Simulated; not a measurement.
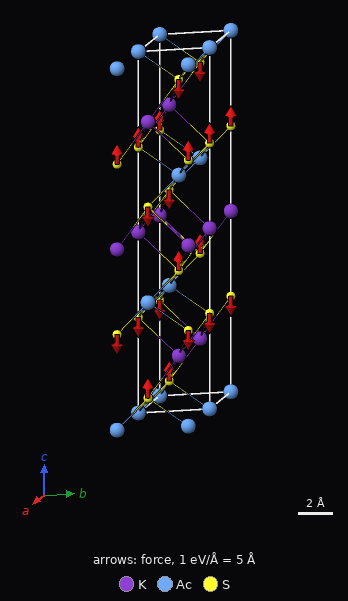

Starting geometry of a crystal of KAcS2 (built on the NaFeO2 type) (coarse preliminary run) with the computed forces as red arrows. The picture is a ball-and-stick view of the conventional cell (3 times the calculation's cell), repeated 2 × 1 × 1 with one cell outlined, seen slightly off an axis. Lengths and directions refer to the drawn axes.

Case: volume 31.778 Å^3/atom.

Method: DFT PBE, scalar-relativistic, plane waves, PAW. Settings: plane-wave cutoff 600 eV; k-point mesh 6 × 6 × 6; occupations gaussian; smearing width 0.05 eV; no spin polarisation; cell relaxed at fixed volume; force threshold 0.04 eV/Å; at most 40 steps.

### Is this structure relaxed? If not, where do the atoms go?

It isn't relaxed: the largest force vector, on S atoms, is 0.26 eV/Å. The atoms end up moving mostly along the starting forces (cosine between the two patterns 1.00). The largest moves relative to the cell, 0.044 Å, are those of S atoms. Ac and K stay in place. The drawn cell changes at constant volume: a = b 4.420 → 4.441 Å (+0.5 %), c 22.537 → 22.321 Å (−1.0 %). Among the contacts that change: K–S 3.369 → 3.337 Å, Ac–S 2.989 → 3.015 Å. The space group stays R-3m (No. 166). The energy falls by 3.4 meV per atom in 2 accepted moves (3 points after the start). Largest force component: 0.26 eV/Å at the start, 0.0017 eV/Å at the end. The pressure goes from 0.48 to −0.20 GPa. The SCF was repeated once at an unchanged geometry on a basis and grid sized afresh for the cell, which shifted the energy by less than 0.05 meV per atom at most.

Timing: the PBE fixed-volume relaxation behind this (4 atoms in its input) took 29 s (wall time) on 4 threads of Arm Neoverse N1, with a peak memory of 0.85 GiB. Launch command: `dft run input.yaml --threads 4 --pin off --max-ram 8192MiB --backend cpu --events-out ev --progress --plain --runs-dir out`. The host was shared, so the time is rough. The program was a development build.
